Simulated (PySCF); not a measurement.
The calculation's input:

```
mol = gto.M(atom='''
Y     -0.00000     0.00000    -1.19757
O      1.25058    -0.00000     0.32988
O     -1.25058     0.00000     0.32988
C      0.78449    -0.00000     1.62229
C     -0.78449     0.00000     1.62229
O      1.44997    -0.00000     2.59186
O     -1.44997     0.00000     2.59186''',
    basis={'Y': 'def2-SVP', 'O': 'def2-SVP', 'C': 'def2-SVP'},
    ecp={'Y': 'def2-SVP'},
    charge=1, spin=0)
mf = dft.RKS(mol, xc='PBE0')
mf.grids.atom_grid = (75, 302)  # f atoms: at least (60, 302), unpruned
mf = mf.density_fit()  # Y def2-universal-JKFIT, O def2-universal-JKFIT, C def2-universal-JKFIT
mf.conv_tol = 1e-09; mf.max_cycle = 55
mf.kernel(dm0)
```

Launched as:

```sh
OMP_NUM_THREADS=2 python run.py
```

Core potentials replace the inner electrons of Y.

The calculation used RKS PBE0, Y def2-SVP with ECP28, O def2-SVP, C def2-SVP; non-relativistic Hamiltonian with scalar-relativistic core potentials where named; density fitting in PySCF 2.14.0.

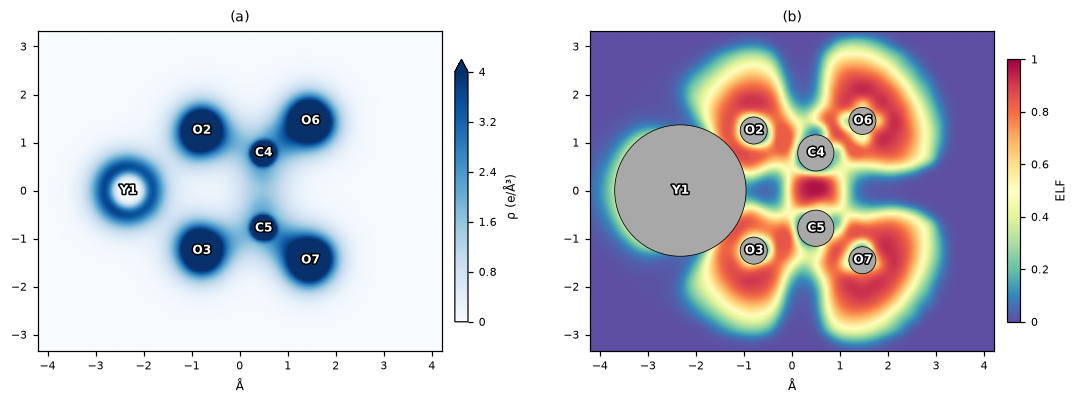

C2O4Y (charge +1). (a) electron density; (b) electron localisation function on the molecular plane. Grey discs cover the atomic cores in the ELF map.

Q: Interpret the plot.

A: Atoms in the plane: Y, O and C. C–O (1.18 Å): ρ is about 3.6 e/Å³ halfway; the ELF peaks at about 0.85 between the atoms; a short, multiple covalent bond. C–C (1.57 Å): the density is about 1.6 e/Å³ at the midpoint; the ELF peaks at about 1 between the atoms: a shared electron pair. Y–O (1.97 Å): the density is about 0.87 e/Å³ at the midpoint; the ELF peaks at about 0.85 in the valence shell of O, 0.5 Å from its nucleus, and drops to about 0.25 between the two atoms: a closed-shell, largely ionic contact. C–Y (2.93 Å): ρ is about 0.66 e/Å³ halfway; the ELF is about 0.55 at the midpoint. The ELF also peaks beside O7 and O6, away from the bonds: lone-pair regions.

Cost: the PySCF run behind this (7 atoms in its input) took 54 s (wall time) on 2 threads of Arm Neoverse V2. The host was shared with other jobs, which can slow a run.
